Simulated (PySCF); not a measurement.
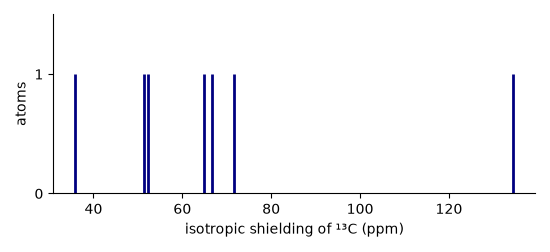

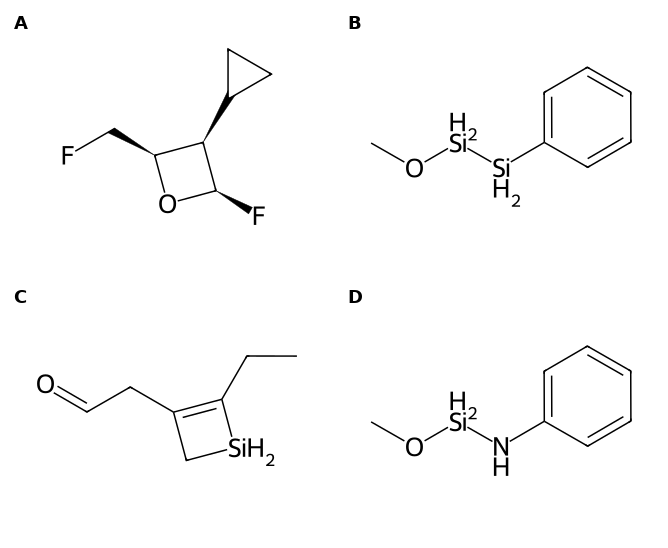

The sticks are computed shieldings of one of the molecules, for one fixed geometry (GFN2-xTB) with near-equal lines merged to their mean. Low shielding means a high chemical shift. Method: GIAO PBE0/pcSseg-1 NMR shielding, non-relativistic, gas phase (PySCF 2.14.0).

Which molecule gives this pattern?

Answer. D, `CO[SiH2]Nc1ccccc1`. Its 7 C atoms give lines at 35.9, 51.3, 52.3, 64.9, 66.7, 71.6, 134.5 ppm.

The geometry is semi-empirical. Around Si such bond lengths and angles can be off by a tenth of an ångström or more and by several degrees, and values that hang on the shape move with them.

Cost: 4 timed runs behind this (PBE0/pcSseg-1 NMR shielding; inputs of 20 to 22 atoms) took 85 s to 1.9 min of wall time each, on one thread of Arm Neoverse N1. The hosts were shared with other jobs, which can slow a run.
